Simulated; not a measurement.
**Vibrations at V_B-H3 in BP (F-43m)**

Aim: the vibrational modes that V_B-H3 brings to BP (F-43m) at charge 0. Model: a cell of 250 host atoms with 1 B taken out and 3 H put in, relaxed beforehand.

Main program and level: unnamed code; plane-wave PAW DFT, LDA; finite-displacement force constants among the atoms nearest to a defect, the others at rest.

### 1. The structure

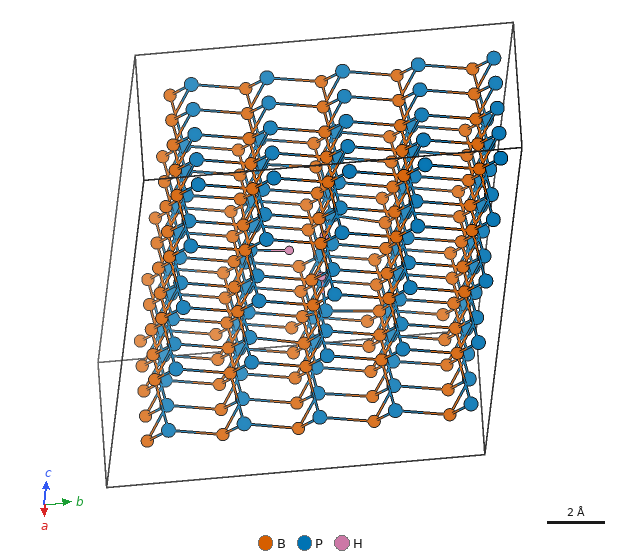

The cell as given, slightly off an axis (boron orange, phosphorus blue, hydrogen pink).

The cell holds 252 atoms: 124 B, 125 P and 3 H. Cell: a = 15.876 Å, b = 15.876 Å, c = 15.876 Å, α = 60.0°, β = 60.0°, γ = 60.0°. It derives from BP (space group F-43m). Nearest the centre at fractional (0.400, 0.600, 0.400): H252 at 0.88 Å, H250 at 0.88 Å, H251 at 0.88 Å, P135 at 2.00 Å, P134 at 2.14 Å, P86 at 2.14 Å, P126 at 2.14 Å, B144 at 3.19 Å.

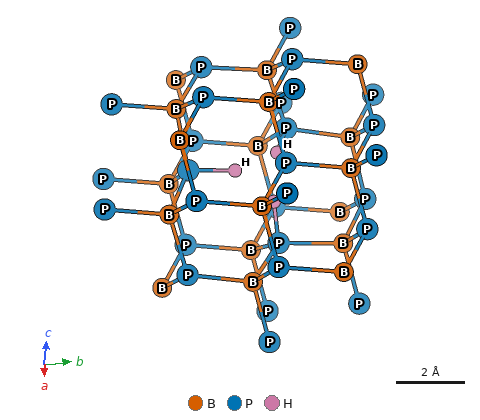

The atoms within 5 Å of the centre.

The cell's shortest repeat is 15.9 Å.

### 2. Vibrational modes, charge 0

Forces under small displacements give the force constants. A mode that lives on the defect needs only the atoms around it, at up to six displacements each.

The 7 atoms nearest to the defect's starting centre are displaced in turn, the others stay at rest.

phon.q0/input.yaml

```yaml
crystal:
  lattice:
    - [0.0, 11.2257876, 11.2257876]
    - [11.2257876, 0.0, 11.2257876]
    - [11.2257876, 11.2257876, 0.0]
  atoms:
    - { symbol: B, position: [-8.88921e-06, -1.59747e-05, 1.970466e-05] }
    - { symbol: P, position: [0.0499720481, 0.05000765674, 0.05000073671] }
[... 73 atom lines left out ...]
    - { symbol: P, position: [0.25002818794, 0.44998375431, 0.45045903625] }
[... 1 atom line left out ...]
    - { symbol: P, position: [0.2497811812, 0.44973888903, 0.65023014314] }
[... 5 atom lines left out ...]
    - { symbol: P, position: [0.25002738639, 0.65038487828, 0.25005771419] }
    - { symbol: B, position: [0.19921921555, 0.59994285853, 0.40001624296] }
    - { symbol: P, position: [0.23525649572, 0.65595754766, 0.4560375566] }
    - { symbol: B, position: [0.19582154745, 0.6001469886, 0.6037969458] }
    - { symbol: P, position: [0.24961091072, 0.65010928384, 0.65023466369] }
[... 4 atom lines left out ...]
    - { symbol: B, position: [0.19983717496, 0.8002661242, 0.1998665438] }
    - { symbol: P, position: [0.24978395739, 0.85015301622, 0.24981192011] }
    - { symbol: B, position: [0.19582488461, 0.803719048, 0.40021958083] }
    - { symbol: P, position: [0.24961233328, 0.8501575226, 0.45018494523] }
    - { symbol: B, position: [0.19969222627, 0.80005327669, 0.60012861655] }
[... 26 atom lines left out ...]
    - { symbol: P, position: [0.45042854042, 0.44998424281, 0.2500578029] }
    - { symbol: B, position: [0.39998454332, 0.3991707712, 0.40001720526] }
    - { symbol: P, position: [0.45599864631, 0.43520125728, 0.45604205976] }
    - { symbol: B, position: [0.40018847503, 0.3957733254, 0.60380148174] }
    - { symbol: P, position: [0.45015611755, 0.44956644396, 0.65023255028] }
[... 4 atom lines left out ...]
    - { symbol: B, position: [0.39998488067, 0.59994116702, 0.19923460263] }
    - { symbol: P, position: [0.45600367685, 0.65596037774, 0.23525994759] }
    - { symbol: P, position: [0.45146641581, 0.65142023129, 0.4515052821] }
    - { symbol: B, position: [0.39995164925, 0.59990819218, 0.6008698231] }
[... 5 atom lines left out ...]
    - { symbol: B, position: [0.40019196033, 0.80372022605, 0.19585136033] }
    - { symbol: P, position: [0.45015679847, 0.8501562813, 0.24964199313] }
    - { symbol: B, position: [0.39995326091, 0.80078934325, 0.39998263399] }
[... 28 atom lines left out ...]
    - { symbol: P, position: [0.65019721865, 0.44973708109, 0.24981510202] }
    - { symbol: B, position: [0.60376070672, 0.39578092431, 0.4002240769] }
    - { symbol: P, position: [0.65020318032, 0.44956772208, 0.45018501651] }
    - { symbol: B, position: [0.60009916868, 0.39964659644, 0.60012917297] }
[... 5 atom lines left out ...]
    - { symbol: B, position: [0.60376415415, 0.60014541203, 0.19585438958] }
    - { symbol: P, position: [0.65020085773, 0.65011319223, 0.24964214116] }
    - { symbol: B, position: [0.60083671957, 0.5999085268, 0.39998372765] }
[... 7 atom lines left out ...]
    - { symbol: B, position: [0.60010056286, 0.80005666625, 0.1997196306] }
[... 57 atom lines left out ...]
    - { symbol: H, position: [0.34106676881, 0.63571959781, 0.43579796397] }
    - { symbol: H, position: [0.43574095388, 0.54101224137, 0.43578753741] }
    - { symbol: H, position: [0.43569594936, 0.63564072658, 0.34107575572] }
  host:
    repeats: [5, 5, 5]
    atoms:
      - { symbol: B, position: [0.0, 0.0, 0.0] }
      - { symbol: P, position: [0.25, 0.25, 0.25] }
basis:
  ecutwfc: 420
  xc_grid: 2
hamiltonian:
  xc: lda
kpoints:
  mp_grid: { grid: [1, 1, 1] }
scf:
  occupations: { method: fermi_dirac, width: 0.01 }
  max_iter: 60
output: {}
checkpoint:
  read: "../q0.relax_smeared.run"
  write: "../phon.q0.run"
  compress: false
  write_wavefunctions: false
  write_every: 100000
phonons:
  supercell: [1, 1, 1]
  displaced_sites: [85, 125, 133, 134, 249, 250, 251]
```

The run is started by

```
$ dft run input.yaml --threads 4 --pin off --max-ram 18841MiB --backend cpu --events-out ev --progress --plain --runs-dir out
```

Numbers of over 12 decimals in the logs are rounded to 6 here.

Output:

```text
[... repeated set-up lines and file paths are left out, and long positions are rounded to six places ...]
Engine: dft, aarch64-unknown-linux-gnu
Pseudopotentials: kind: paw
Pseudopotential: B, paw, valence charge 3, recommended cutoff 420 eV (normal), B.paw
Pseudopotential: P, paw, valence charge 5, recommended cutoff 420 eV (normal), P.paw
Pseudopotential: H, paw, valence charge 1, recommended cutoff 420 eV (normal), H.paw
Functional definition: SPW92
  exchange = slater_x
  correlation = pw_c
Crystal: 252 atoms, lattice volume = 2829.310 Å³
Basis set: ecut = 420 eV, 55345 PW (Γ), exchange–correlation on 216×216×216 points (8 copies of the dense FFT grid, shifted against one another)
Bands: 752, of which v1, the nominal top of the filled ones, is band 500 counted from 1 (499 counted from 0)
Symmetry: 1 space group operations
k-points: 1
Non-local potential: B, projectors of the file, l = 0: 2, l = 1: 2, l = 2: 1
Non-local potential: P, projectors of the file, l = 0: 2, l = 1: 2, l = 2: 2
Non-local potential: H, projectors of the file, l = 0: 2, l = 1: 1
PAW form: soft (Blöchl's): semilocal exchange-correlation on the pseudo side does not see the compensation charge
PAW frozen core: B, regenerated for the run's functional, and the local potential with it (the file was generated under x = pbe(κ = 0.804, μ = 0.219515), c = pbe(β = 0.066725))
PAW frozen core: P, regenerated for the run's functional, and the local potential with it (the file was generated under x = pbe(κ = 0.804, μ = 0.219515), c = pbe(β = 0.066725))
PAW one-centre angular grid: B, 110 points (default); XC on 64 Gauss nodes
PAW one-centre angular grid: P, 110 points (default); XC on 64 Gauss nodes
PAW one-centre angular grid: H, 110 points (default); XC on 64 Gauss nodes
Initial density: read from a saved state, or passed on in memory by an earlier SCF of this step, an earlier step, the calling program or the single point that the run made first
Initial wavefunctions: those read from a saved state, or passed on in memory by an earlier step or the calling program
Functional: x = slater, c = lda
iter 1 solved again at ethr=2.70e-12 eV; its pass at ethr=3.10e-3 eV (dr2=2.70e-8 eV) is discarded
SCF iter   1: F=—  HF=-109467.133695 eV  |F-HF|=—  |Δ(HF+E_count)|=         —  Δρ=8.60e-7  dr2=2.69e-8  ethr=2.70e-12  ⟨swp⟩=4.0  Hψ=2097  notcnv=0
preconditioner: auto → Resta (q_TF=auto, 2.294 Å⁻¹)  ε∞=5.1  [insulator: Δε(μ)=0.943 eV  Ē_g=10.870 eV  σ=0.010 eV  W_gap=1.00  n_scr=560 (ndim 8)  ℏωp=22.1 eV  f_vac=0.000  D(μ)=0.00/eV (n_scr^D=0)  ε∞_Penn≈5.1]
SCF iter   2: F=—  HF=-109467.133695 eV  |F-HF|=—  |Δ(HF+E_count)|=   2.17e-9  Δρ=5.18e-7  dr2=8.40e-9  ethr=2.69e-12  ⟨swp⟩=2.0  Hψ=756  notcnv=0
SCF iter   3: F=—  HF=-109467.133695 eV  |F-HF|=—  |Δ(HF+E_count)|=  4.22e-10  Δρ=1.04e-7  dr2=4.73e-10  ethr=1.00e-12  ⟨swp⟩=2.0  Hψ=1127  notcnv=0
SCF iter   4: F=-109467.133695 eV  HF=-109467.133695 eV  |F-HF|=2.91e-11  |Δ(HF+E_count)|=  8.73e-11  Δρ=1.79e-8  dr2=7.99e-12  ethr=1.00e-12  ⟨swp⟩=4.0  Hψ=2387  notcnv=0
SCF 1 converged in 4 iterations: F = -109467.133695 eV  dr2 = 7.99e-12
[...]
SCF 2 converged in 7 iterations: F = -109467.133624 eV  dr2 = 1.13e-12
[...]
SCF 3 converged in 3 iterations: F = -109467.133628 eV  dr2 = 2.47e-12
[...]
SCF 4 converged in 7 iterations: F = -109467.133607 eV  dr2 = 1.81e-12
[...]
SCF 5 converged in 3 iterations: F = -109467.133614 eV  dr2 = 9.84e-13
[...]
SCF 6 converged in 7 iterations: F = -109467.133609 eV  dr2 = 1.81e-12
[...]
SCF 7 converged in 3 iterations: F = -109467.133613 eV  dr2 = 9.72e-13
[...]
SCF 8 converged in 6 iterations: F = -109467.133674 eV  dr2 = 4.09e-12
[...]
SCF 9 converged in 3 iterations: F = -109467.133681 eV  dr2 = 1.28e-12
[...]
SCF 10 converged in 7 iterations: F = -109467.133673 eV  dr2 = 5.86e-13
[...]
SCF 11 converged in 3 iterations: F = -109467.133670 eV  dr2 = 1.86e-12
[...]
SCF 12 converged in 7 iterations: F = -109467.133673 eV  dr2 = 5.87e-13
[...]
SCF 13 converged in 3 iterations: F = -109467.133670 eV  dr2 = 1.90e-12
[...]
SCF 14 converged in 7 iterations: F = -109467.133675 eV  dr2 = 5.95e-13
[...]
SCF 39 converged in 3 iterations: F = -109467.133614 eV  dr2 = 1.06e-12
[...]
SCF 40 converged in 7 iterations: F = -109467.133608 eV  dr2 = 1.79e-12
[...]
SCF 41 converged in 3 iterations: F = -109467.133613 eV  dr2 = 1.05e-12
[...]
SCF 42 converged in 7 iterations: F = -109467.133626 eV  dr2 = 1.12e-12
[...]
SCF 43 converged in 3 iterations: F = -109467.133626 eV  dr2 = 2.51e-12
SCF converged after 4 iterations
Free energy (F): -109467.133695 eV
Harris-Foulkes:  -109467.133695 eV  (|F-HF|=2.91e-11)
Internal energy: -109467.133695 eV  (E = F + TS)
E sigma→0 (E₀):  -109467.133695 eV
Fermi energy:    10.099776 eV
--- Per-component energies (eV) ---
  E_band       = 2904.080134
  E_kinetic    = 15494.897534
  E_local      = -8563.183307  (includes V_loc(G=0)·N_el)
  E_nonlocal   = 5877.143155
  E_hartree    = 2100.446890
  E_xc         = -11872.836899
  E_vxc        = -12664.628164  (∫ρ·V_xc dr)
  E_paw        = -76526.768311  (= ΣΔE_a)
  E_vpaw       = -1441.039220  (= ΣTr[D̂ρ^β])
  E_aug_tail   = -0.003625  (compensation charges beyond the density's cutoff)
  E_ewald      = -35997.181521
  E_core_change = 20.352388  (= ΣΔE_core)
  E_smearing   = -0.000000  (= −TS)
  E_closure    = -0.000000  (closes the sum)
  Σ components = -109467.133695   (vs F -109467.133695, Δ=0.00e0)
--- Forces (eV/Å), atoms counted from 1 ---
  atom   1  B     -0.00000529     0.00000283    -0.00000730
  atom   2  P      0.00003662     0.00000207    -0.00000267
  [... 83 atoms left out ...]
  atom  86  P     -0.00078070    -0.00143985    -0.00080799
  [... 39 atoms left out ...]
  atom 126  P     -0.00109476    -0.00037808    -0.00044778
  [... 7 atoms left out ...]
  atom 134  P     -0.00118952    -0.00084953     0.00018504
  atom 135  P      0.00010516     0.00008215     0.00106952
  atom 136  B     -0.00016683     0.00023694     0.00003137
  [... 7 atoms left out ...]
  atom 144  B      0.00015751     0.00033261     0.00011432
  [... 39 atoms left out ...]
  atom 184  B      0.00018185    -0.00022965    -0.00015652
  [... 65 atoms left out ...]
  atom 250  H     -0.00132285     0.00041292     0.00048496
  atom 251  H      0.00058342    -0.00130561     0.00076449
  atom 252  H      0.00142237     0.00118175    -0.00095341
  max |Σ_I F_I| component: 1.48e-6 eV/Å
--- Band table (eV) ---
  k-point 0: bands = ["-6.2057", "-5.4939", "-5.4939", "-5.4873", [... 744 left out ...] "15.9335", "15.9398", "15.9398", "15.9524"]
--- Phonons: 42 displaced members + reference (amplitude 0.0025 Å, Σ member SCF iterations 207) ---
  symmetry images taken by strict's conditions (phonons.symmetry_images: auto; settled by no image being taken that strict refuses)
  force constants formed among 7 of 252 sites (P 85, P 125, P 133, P 134, H 249, H 250, H 251); the other 245 at rest. The modes move the named sites alone.
  the frequencies, the zero-point energy and the sums are of the block with the acoustic sum rule laid on its rows. Row sums over every site: 1.2e-4 eV/Å² at the most
  transpose residual: 9.4e-5 eV/Å²
  largest component of a force at the reference: 1.4e-3 eV/Å on a named site, 1.3e-3 eV/Å on a site at rest
  frequencies among the named sites at Γ of the cell (cm⁻¹): 268.09 268.48 297.92 371.60 411.85 412.21 425.78 429.39 429.45 449.67 453.58 453.60 575.82 576.99 674.01 869.16 914.78 915.05 2077.85 2080.95 2344.10
  unstable modes among the named sites: 0
  frequencies as built, with no sum rule (cm⁻¹): 268.08 268.47 297.91 371.60 411.84 412.20 425.78 429.39 429.45 449.67 453.58 453.60 575.80 576.97 674.01 869.14 914.78 915.05 2077.84 2080.94 2344.10
  zero-point energy: 0.973296 eV/cell   skipped modes (ω ≤ 0): 0
  not written: the harmonic force-constant file, the file of eigenvectors (these modes' are written with the force constants), the density of states and the dispersion, which are of every site
```

Wall time 41 min (4 threads of Arm Neoverse V2, shared host); peak memory 5 GiB.

In the SCF lines HF is the Harris–Foulkes energy and dr2 the Hartree energy of the density residual, in eV; the loop may stop once dr2 is under the threshold and the program's other checks hold. Hψ counts applications of the Hamiltonian.

Frequencies (cm⁻¹): 268, 268, 298, 372, 412, 412, 426, 429, 429, 450, 454, 454, 576, 577, 674, 869, 915, 915, 2078, 2081, 2344.

The highest modes, neighbours within 0.3 cm⁻¹ together, with the atoms that hold the largest share of the mass-weighted motion:

```csv
mode (cm⁻¹),modes,mostly on,share
2344,1,3 H atoms,0.98
2081,1,3 H atoms,0.97
2078,1,2 H atoms,0.96
915,2,3 H atoms,0.98
869,1,3 H atoms,0.92
674,1,3 H atoms,0.92
577,1,2 H atoms,0.61
576,1,3 H atoms,0.62
454,2,3 P atoms,0.98
450,1,3 P atoms,0.95
```

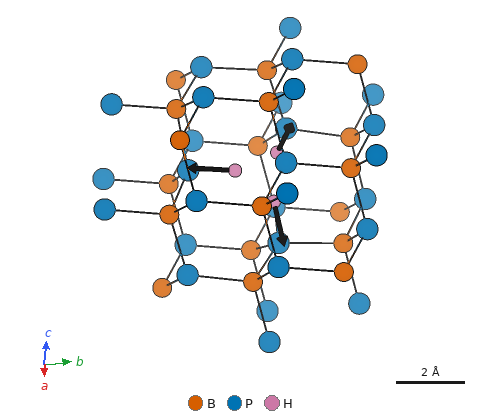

Displacements in the mode at 2344 cm⁻¹; arrows are exaggerated.

The same force constants with one atom's mass changed (harmonic; one of equivalent atoms and modes; a selection: the three modes with most weight on each atom were tried, and rows pass where the shift fits the atom's share).

```csv
atom,mass (u),new mass (u),mode (cm⁻¹),with the new mass (cm⁻¹),old over new
H252,1.008,2.014,915,801,1.142
```

### 3. What came out

| Item | Value |
| --- | --- |
| atoms displaced | 7 |
| highest modes | 2344, 2081, 2078, 915 (2 modes) cm⁻¹ |
| highest mode lies on | 3 H atoms, share 0.98 |

In words: The highest mode among the displaced atoms lies at 2344 cm⁻¹, with a share of 0.98 on 3 H atoms. More than 3 % above the host's highest zone-centre mode (828 cm⁻¹, from a linear-response run of the host's unit cell, which may be at another functional or a lower cutoff, so it is good to some per cent) lie 2344 cm⁻¹ (3 H atoms), 2081 cm⁻¹ (3 H atoms), 2078 cm⁻¹ (2 H atoms), 915 cm⁻¹ (2 modes, 3 H atoms), 869 cm⁻¹ (3 H atoms). A mode above the host's spectrum can't spread into the crystal, and holding atoms can only lower the highest mode, so that one is local unless the host has higher modes off the zone centre. In the relaxed cell the nearest neighbours of H252 are P134 at 1.43 Å, H251 at 1.50 Å and H250 at 1.50 Å. The highest mode is shared by several hydrogen atoms, so no shift for one replaced atom is given for it. Limits: harmonic modes at zero temperature, the far atoms held, one cell of 252 atoms sampled at the zone centre, and LDA's own bond lengths, which move frequencies by a few per cent.

[Logs are printed without paths, hosts, clocks, repeated set-up lines and the standing remarks that a program may print on its own settings, such as how far it seeks lower states.]

[Hosts, paths, dates, database ids (printed as entryN), source tags and the programs' standing remarks are cut or masked in the printed files.]

[For some hosts the program warned that the k-mesh of the response run may be too coarse for force constants and the static dielectric constant; such warnings are not shown here.]
